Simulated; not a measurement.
**Single-point calculation of Cs8Pb7BBr24 (part 2 of 2)**

The same run, continued: Cs8Pb7BBr24 (defect cell, 40 atoms in the cell); DFT, r2SCAN, PAW, plane waves; cutoff 500 eV, 1×1×1 k-mesh, Fermi–Dirac smearing of 0.01 eV.

## Output, continued
```
  k-point 0 ↑: bands = ["-18.5946", "-18.5845", "-18.5662", "-18.5605", "-18.5601", "-18.5550", "-18.5414", "-18.5314", "-14.4011", "-14.3987", "-14.3909", "-14.3844", "-14.3760", "-14.3696", "-14.3631", "-14.3531", "-14.3506", "-14.3461", "-14.3328", "-14.3297", "-14.3150", "-14.3120", "-14.3107", "-14.3086", "-14.3048", "-14.3017", "-14.2996", "-14.2970", "-14.2947", "-14.2851", "-14.2829", "-14.2781", "-14.2778", "-14.2737", "-14.2690", "-14.2605", "-14.2582", "-14.2553", "-14.2495", "-14.2456",
      "-14.1976", "-14.1714", "-14.1687", "-13.3500", "-12.4958", "-12.4465", "-11.9827", "-11.9003", "-11.8843", "-11.8454", "-11.8108", "-11.8040", "-11.7784", "-11.6897", "-11.6811", "-11.6729", "-11.6660", "-11.6384", "-11.6286", "-11.5938", "-11.5815", "-11.5015", "-11.4995", "-11.4891", "-11.4564", "-11.4296", "-11.3332", "-5.5087", "-5.2378", "-5.2110", "-5.1221", "-5.0968", "-5.0876", "-5.0830", "-5.0777", "-5.0696", "-5.0652", "-5.0605", "-5.0549", "-5.0490",
      "-5.0461", "-5.0417", "-5.0385", "-5.0345", "-5.0311", "-5.0268", "-5.0227", "-5.0200", "-5.0156", "-5.0132", "-5.0099", "-4.9986", "-4.9962", "-4.9899", "-4.9654", "-4.8232", "-4.7843", "-4.5616", "-4.3459", "-1.8697", "-1.8583", "-0.9634", "-0.8419", "-0.8044", "-0.7738", "-0.7144", "-0.7017", "-0.6769", "-0.6610", "-0.6342", "-0.5886", "-0.1306", "-0.0515", "0.0528", "0.0946", "0.1512", "0.1745", "0.1936", "0.2124", "0.2385",
      "0.2598", "0.2987", "0.3164", "0.3783", "0.4095", "0.4348", "0.4986", "0.5390", "0.5488", "0.5752", "0.6305", "0.6388", "0.6753", "0.7022", "0.7122", "0.7369", "0.7732", "0.7949", "0.8241", "0.8430", "0.8479", "0.8649", "0.8812", "0.8998", "0.9156", "0.9420", "0.9676", "0.9842", "0.9948", "1.0041", "1.0097", "1.0283", "1.0383", "1.0663", "1.0882", "1.0995", "1.1241", "1.1543", "1.1863", "1.2094",
      "1.2359", "1.2440", "1.2646", "1.3479", "1.4560", "1.4845", "1.6024", "1.7781", "1.8176", "2.0661", "4.0837", "5.7152", "5.7511", "5.8916", "5.9491", "5.9927", "6.0368", "6.1245", "6.1504", "6.1922", "6.3847", "6.4679", "6.6759", "7.4531", "7.6086", "7.6562", "7.7067", "7.7541", "7.8436", "7.8990", "7.9135", "8.0056", "8.1226", "8.1935", "8.2683", "8.3263", "8.3898", "8.4528", "8.4765", "8.5434",
      "8.6331", "8.6803", "8.7534", "8.7911", "8.8031", "8.8574", "8.8895", "8.9414", "8.9784", "8.9982", "9.0382", "9.0686"]
  k-point 0 ↓: bands = ["-18.5945", "-18.5845", "-18.5661", "-18.5603", "-18.5602", "-18.5550", "-18.5414", "-18.5304", "-14.4011", "-14.3986", "-14.3904", "-14.3840", "-14.3751", "-14.3689", "-14.3628", "-14.3525", "-14.3501", "-14.3426", "-14.3321", "-14.3293", "-14.3150", "-14.3120", "-14.3107", "-14.3086", "-14.3047", "-14.3017", "-14.2996", "-14.2969", "-14.2946", "-14.2851", "-14.2828", "-14.2780", "-14.2776", "-14.2726", "-14.2656", "-14.2571", "-14.2543", "-14.2540", "-14.2460", "-14.2423",
      "-14.1955", "-14.1660", "-14.1634", "-13.2591", "-12.4471", "-12.3942", "-11.9821", "-11.8997", "-11.8835", "-11.8449", "-11.8099", "-11.8032", "-11.7780", "-11.6893", "-11.6810", "-11.6725", "-11.6659", "-11.6379", "-11.6283", "-11.5933", "-11.5809", "-11.5013", "-11.4992", "-11.4885", "-11.4551", "-11.4256", "-11.3236", "-5.5010", "-5.2271", "-5.2052", "-5.1067", "-5.0954", "-5.0863", "-5.0811", "-5.0768", "-5.0687", "-5.0646", "-5.0593", "-5.0545", "-5.0480",
      "-5.0452", "-5.0408", "-5.0377", "-5.0334", "-5.0307", "-5.0261", "-5.0221", "-5.0192", "-5.0148", "-5.0123", "-5.0093", "-4.9981", "-4.9953", "-4.9893", "-4.9587", "-4.8108", "-4.7713", "-4.5015", "-4.0308", "-1.7448", "-1.7303", "-0.8468", "-0.8113", "-0.7741", "-0.7281", "-0.7033", "-0.6844", "-0.6615", "-0.6518", "-0.6048", "-0.5158", "-0.0978", "-0.0352", "0.0880", "0.1187", "0.1548", "0.1773", "0.1985", "0.2202", "0.2447",
      "0.2632", "0.3061", "0.3245", "0.3913", "0.4193", "0.4464", "0.5043", "0.5457", "0.5569", "0.5847", "0.6396", "0.6447", "0.6791", "0.7063", "0.7176", "0.7440", "0.7786", "0.7992", "0.8266", "0.8479", "0.8515", "0.8699", "0.8835", "0.9014", "0.9178", "0.9439", "0.9715", "0.9866", "0.9960", "1.0060", "1.0195", "1.0325", "1.0408", "1.0674", "1.0902", "1.1022", "1.1275", "1.1591", "1.1879", "1.2121",
      "1.2403", "1.2479", "1.2684", "1.3511", "1.4589", "1.4879", "1.6075", "1.7805", "1.8215", "2.0715", "5.7151", "5.7539", "5.8771", "5.9516", "5.9921", "6.0248", "6.0589", "6.1373", "6.1747", "6.2465", "6.4804", "6.6975", "7.2725", "7.4614", "7.6258", "7.6617", "7.7275", "7.7807", "7.8774", "7.9153", "7.9704", "8.0282", "8.1561", "8.2239", "8.2870", "8.3451", "8.4132", "8.4675", "8.4906", "8.5755",
      "8.6479", "8.6927", "8.7636", "8.8112", "8.8196", "8.8668", "8.9019", "8.9560", "8.9921", "9.0078", "9.0496", "9.0829"]
--- Löwdin populations: 40 sites ---
  site symbol       q [e]    m [muB]
     0     Cs      8.2459     0.0019
     1     Cs      8.2502     0.0061
     2     Cs      8.2399    -0.0002
     3     Cs      8.2404     0.0000
     4     Cs      8.2423    -0.0002
     5     Cs      8.2437     0.0003
     6     Cs      8.2377     0.0000
     7     Cs      8.2386    -0.0000
     8      B      3.3098     0.8077
     9     Pb     13.3852     0.0083
    10     Pb     13.3976     0.0268
    11     Pb     13.3571     0.0006
    12     Pb     13.3947     0.0187
    13     Pb     13.3613     0.0005
    14     Pb     13.3643     0.0007
    15     Pb     13.3590     0.0000
    16     Br      7.3996     0.0009
    17     Br      7.0527     0.0323
    18     Br      7.4434     0.0000
    19     Br      7.4192     0.0006
    20     Br      7.4343    -0.0001
    21     Br      7.4183     0.0003
    22     Br      7.4266    -0.0000
    23     Br      7.4303     0.0001
    24     Br      7.0531     0.0283
    25     Br      7.4225     0.0002
    26     Br      7.4151     0.0004
    27     Br      7.4376     0.0001
    28     Br      7.4125     0.0049
    29     Br      7.4285     0.0000
    30     Br      7.4306     0.0001
    31     Br      7.4065     0.0000
    32     Br      7.0293     0.0206
    33     Br      7.4378     0.0006
    34     Br      7.4382     0.0106
    35     Br      7.4255     0.0001
    36     Br      7.4297     0.0005
    37     Br      7.4368     0.0001
    38     Br      7.4331     0.0002
    39     Br      7.4200     0.0000
  spilling = 0.003082 (of n_electrons = 341.000000)
```

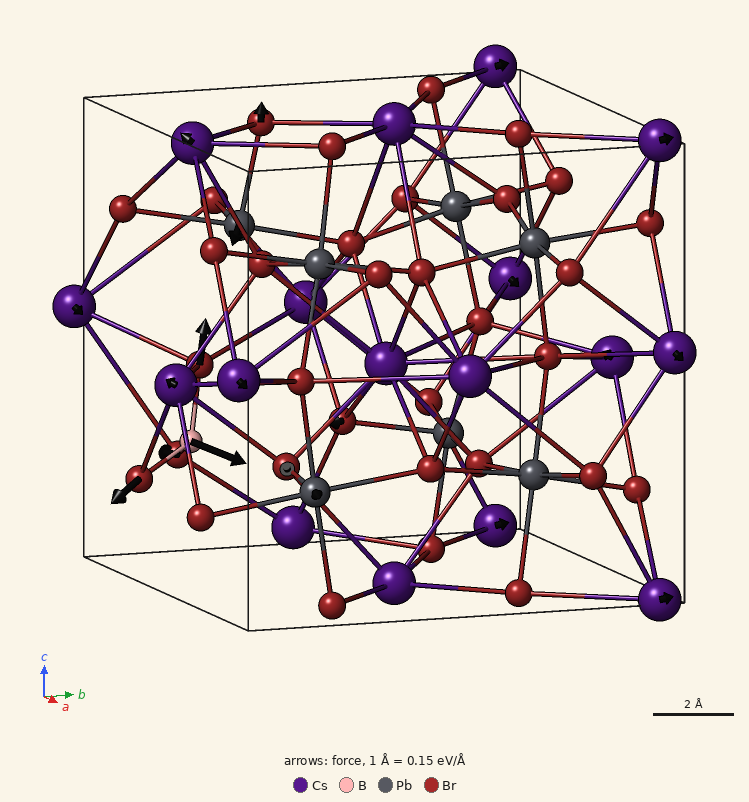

Figure 1. Forces on the atoms as black arrows (ball-and-stick view of the cell of the calculation, seen slightly off an axis); the smallest are left out. The largest act on B9 (0.23 eV/Å); Br18 (0.18 eV/Å); Br33 (0.17 eV/Å); Br25 (0.14 eV/Å), among others. Atoms are counted from 1 in the order of the input and aren't labelled in the picture. 

The run was set up as follows.

## Input file
```yaml
crystal:
  lattice:
    - [11.763330, 0.000000, 0.000000]
    - [0.000000, 11.763330, 0.000000]
    - [0.000000, 0.000000, 11.763330]
  atoms:
    - { symbol: Cs, position: [0.995250, 0.945169, 0.009707] }
    - { symbol: Cs, position: [0.991505, 0.980950, 0.545091] }
    - { symbol: Cs, position: [0.021568, 0.471435, 0.038805] }
    - { symbol: Cs, position: [0.996207, 0.509970, 0.522982] }
    - { symbol: Cs, position: [0.499588, 0.060720, 0.977861] }
    - { symbol: Cs, position: [0.509355, 0.019295, 0.454708] }
    - { symbol: Cs, position: [0.507987, 0.520044, 0.992892] }
    - { symbol: Cs, position: [0.496624, 0.505757, 0.470430] }
    - { symbol: B, position: [0.200004, 0.170101, 0.273453], spin: 0.143 }
    - { symbol: Pb, position: [0.252610, 0.261170, 0.746599] }
    - { symbol: Pb, position: [0.243722, 0.743910, 0.263390] }
    - { symbol: Pb, position: [0.253119, 0.757598, 0.757675] }
    - { symbol: Pb, position: [0.749433, 0.247400, 0.246954] }
    - { symbol: Pb, position: [0.751158, 0.256942, 0.743014] }
    - { symbol: Pb, position: [0.749089, 0.748862, 0.254013] }
    - { symbol: Pb, position: [0.744020, 0.753069, 0.757845] }
    - { symbol: Br, position: [0.286204, 0.298049, 0.974115], spin: 0.143 }
    - { symbol: Br, position: [0.215952, 0.183999, 0.442046], spin: 0.143 }
    - { symbol: Br, position: [0.217280, 0.713874, 0.008754] }
    - { symbol: Br, position: [0.278570, 0.803530, 0.508872] }
    - { symbol: Br, position: [0.730563, 0.293726, 0.993856] }
    - { symbol: Br, position: [0.777596, 0.204088, 0.494595] }
    - { symbol: Br, position: [0.786657, 0.700390, 0.005438] }
    - { symbol: Br, position: [0.723731, 0.791234, 0.505369] }
    - { symbol: Br, position: [0.041239, 0.199065, 0.217348], spin: 0.143 }
    - { symbol: Br, position: [0.000469, 0.298668, 0.758283] }
    - { symbol: Br, position: [0.996506, 0.791876, 0.288755] }
    - { symbol: Br, position: [0.999110, 0.737140, 0.735321] }
    - { symbol: Br, position: [0.516315, 0.269318, 0.263433], spin: 0.143 }
    - { symbol: Br, position: [0.500469, 0.218999, 0.704797] }
    - { symbol: Br, position: [0.498124, 0.717817, 0.239811] }
    - { symbol: Br, position: [0.499349, 0.781418, 0.812285] }
    - { symbol: Br, position: [0.266917, 0.026284, 0.211005], spin: 0.143 }
    - { symbol: Br, position: [0.217765, 0.007289, 0.792436] }
    - { symbol: Br, position: [0.215032, 0.511667, 0.299260], spin: 0.143 }
    - { symbol: Br, position: [0.277204, 0.508245, 0.695386] }
    - { symbol: Br, position: [0.717089, 0.997301, 0.201428] }
    - { symbol: Br, position: [0.778801, 0.004492, 0.791224] }
    - { symbol: Br, position: [0.787375, 0.497998, 0.288504] }
    - { symbol: Br, position: [0.713843, 0.505274, 0.703575] }
  symmetry: { detect: false }
kpoints:
  mp_grid: { grid: [1, 1, 1], shift: [0.25, 0.25, 0.25] }
hamiltonian:
  xc: r2scan
magnetization:
  spin_polarized: true
scf:
  occupations: { method: fermi_dirac, width: 0.01 }
output:
  forces: true
  eigenvalues: true
  populations: true
  eigenstates: { kpoints: [[0.25, 0.25, 0.25]], e_range: [-6.0, 6.0], localisation: true }
```

Run as:
```bash
dft run in.yaml --threads 4 --pin off --max-ram 61750MiB --runs-dir r --events-out ev --progress --plain
```

## Key numbers

```csv
quantity,value
outcome,converged
electrons treated,341
free energy,−196174.5868 eV
Fermi energy,4.896 eV
net moment of the cell,1.00 μB
largest force (length of the vector),0.228 eV/Å
hardware,"4 threads of AMD EPYC, 65 GiB of memory available, shared host"
wall time,3.2 min (CPU time 12 min)
peak memory,6.8 GiB
```

The program warns: no lower state was ruled out. Spin–orbit coupling is left out, which matters for Pb. The k-point mesh may be coarse for a cell of this size, so the results may not be converged.
